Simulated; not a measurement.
**C2H2BF (SMILES C#CBF) at CAM-B3LYP/6-311+G(d,p)**

Aim: the electronic atomisation energy of C2H2BF at CAM-B3LYP/6-311+G**, from 5 runs. 

Program for the calculation: unnamed code.

68 further runs of the same task are left out: 68 set aside as unsound or not needed. Runs told in other sessions of the task aren't counted.

### 1 The system as given

C2H2BF has 6 atoms, charge 0, and is taken as a singlet. SMILES: `C#CBF`. Geometry: relaxed at PBE0-D4/def2-TZVP.

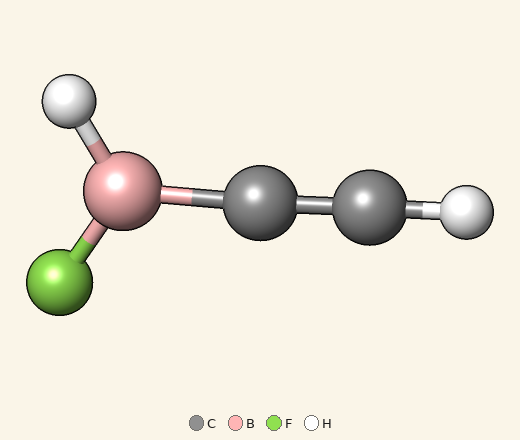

The structure, seen from a chosen angle (carbon grey, boron pink, fluorine green, hydrogen white).

### 2 The energy at CAM-B3LYP/6-311+G(d,p)

Contents of input.yaml:

```yaml
crystal:
  periodic: [false, false, false]
  atoms:
    - {symbol: C, position_ang: [-0.021100, 0.988400, -1.258500]}
    - {symbol: C, position_ang: [0.000900, 0.222400, -0.327200]}
    - {symbol: B, position_ang: [0.026000, -0.684600, 0.891800]}
    - {symbol: F, position_ang: [0.064900, -1.994400, 0.729000]}
    - {symbol: H, position_ang: [-0.040400, 1.658500, -2.087600]}
    - {symbol: H, position_ang: [0.011700, -0.254300, 2.006400]}
basis:
  gaussian: {orbitals: 6-311+G_st__st_.json}
hamiltonian: {xc: {name: CAM-B3LYP}}
accuracy: high
output: {orbitals: {seedname: orbitals}}
```

The basis set 6-311+G** is read from a file made from the Basis Set Exchange's data (not shown).

Started as:

```console
$ dft run input.yaml --threads 1 --pin off --max-ram 2610MiB --events-out events.jsonl --progress --plain --runs-dir runs
```

Output:

```text
Warning: RAYON_NUM_THREADS=1 ignored (pool sized by the plan → 1); use --threads N
Functional definition: CAM-B3LYP
  name "CAM-B3LYP"
  parameter alpha = 0.19
  parameter beta = 0.46
  parameter omega = 0.33/bohr
  parameter ac = 0.81
  exchange = (1 - alpha - beta)*b88_x + beta*b88_x_sr(omega) + alpha*exact_x + beta*exact_x_lr(omega)
  correlation = (1 - ac)*vwn5_c + ac*lyp_c
1770 factors; integrals over basis functions are off by at most 3.4e-9 eV
426 factors; integrals over basis functions are off by at most 2.2e-9 eV
mean field evaluation 1: about -5494.3336 eV, gradient 4.5e1 eV
mean field evaluation 2: about -5495.1593 eV, gradient 4.3e1 eV
mean field evaluation 4: about -5498.4959 eV, gradient 2.2e0 eV
mean field evaluation 8: about -5498.5066 eV, gradient 2.8e-2 eV
mean field evaluation 16: about -5498.5066 eV, gradient 5.1e-6 eV
mean field -5498.50657055 eV, -202.0663894460 hartree, gradient 6.1e-8 eV, S^2 0.000000; 0 other end points of the search recorded, 0 dependent functions left out
reference -5498.50659141 eV, -202.0663902127 hartree; 14, 14 occupied and 86, 86 virtual orbitals, 1770 factors
Total energy: -5498.50659141 eV, -202.0663902127 hartree
```

Run time: 6.6 s. Hardware: 1 thread of Arm Neoverse V1, shared host; peak memory 0.29 GiB.

### 3 The B atom

Contents of molecule.yaml:

```yaml
crystal:
  periodic: [false, false, false]
  atoms:
    - {symbol: B, position_ang: [0.000000, 0.000000, 0.000000]}
basis:
  gaussian:
    orbitals: 6-311+G_st__st_.json
magnetization:
  spin_polarized: true
  initial_magnetization: 1
hamiltonian:
  xc: {name: CAM-B3LYP}
accuracy: high
```

The basis set 6-311+G** is read from a file made from the Basis Set Exchange's data (not shown).

Run the same way, it converges to -24.63920 Eh (log not shown).

### 4 The C atom at the same level

Contents of job.yaml:

```yaml
crystal:
  periodic: [false, false, false]
  atoms:
    - {symbol: C, position_ang: [0.000000, 0.000000, 0.000000]}
basis:
  gaussian:
    orbitals: 6-311+G_st__st_.json
magnetization:
  spin_polarized: true
  initial_magnetization: 2
hamiltonian:
  xc: {name: CAM-B3LYP}
accuracy: high
```

The basis set 6-311+G** is read from a file made from the Basis Set Exchange's data (not shown).

Run the same way, it converges to -37.83482 Eh (log not shown).

### 5 The F atom, same level

Contents of run.yaml:

```yaml
crystal:
  periodic: [false, false, false]
  atoms:
    - {symbol: F, position_ang: [0.000000, 0.000000, 0.000000]}
basis:
  gaussian:
    orbitals: 6-311+G_st__st_.json
hamiltonian:
  xc: {name: CAM-B3LYP}
magnetization:
  spin_polarized: true
  initial_magnetization: 1
accuracy: high
```

The basis set 6-311+G** is read from a file made from the Basis Set Exchange's data (not shown).

Run the same way, it converges to -99.73743 Eh (log not shown).

### 6 The H atom at the same level

Contents of job.yaml:

```yaml
crystal:
  periodic: [false, false, false]
  atoms:
    - {symbol: H, position_ang: [0.000000, 0.000000, 0.000000]}
basis:
  gaussian: {orbitals: 6-311+G_st__st_.json}
magnetization: {spin_polarized: true, initial_magnetization: 1}
hamiltonian: {xc: {name: CAM-B3LYP}}
accuracy: high
```

The basis set 6-311+G** is read from a file made from the Basis Set Exchange's data (not shown).

Run the same way, it converges to -0.49881 Eh (log not shown).

### 7 Summary of results

Level: CAM-B3LYP/6-311+G**.

| quantity | value |
| --- | --- |
| molecule: total energy | -202.06639 Eh |
| molecule: HOMO energy | -10.05 eV |
| molecule: LUMO energy | -0.86 eV |
| molecule: HOMO–LUMO gap | 9.19 eV |
| B atom: total energy | -24.63920 Eh |
| B atom: ⟨S²⟩ | 0.753 |
| C atom: total energy | -37.83482 Eh |
| C atom: ⟨S²⟩ | 2.003 |
| F atom: total energy | -99.73743 Eh |
| F atom: ⟨S²⟩ | 0.751 |
| H atom: total energy | -0.49881 Eh |
| H atom: ⟨S²⟩ | 0.750 |
| electronic atomisation energy | 27.824 eV |

**Reading.** Taking the molecule apart into free atoms costs 27.82 eV (642 kcal/mol), before zero-point energy and without spin-orbit coupling.
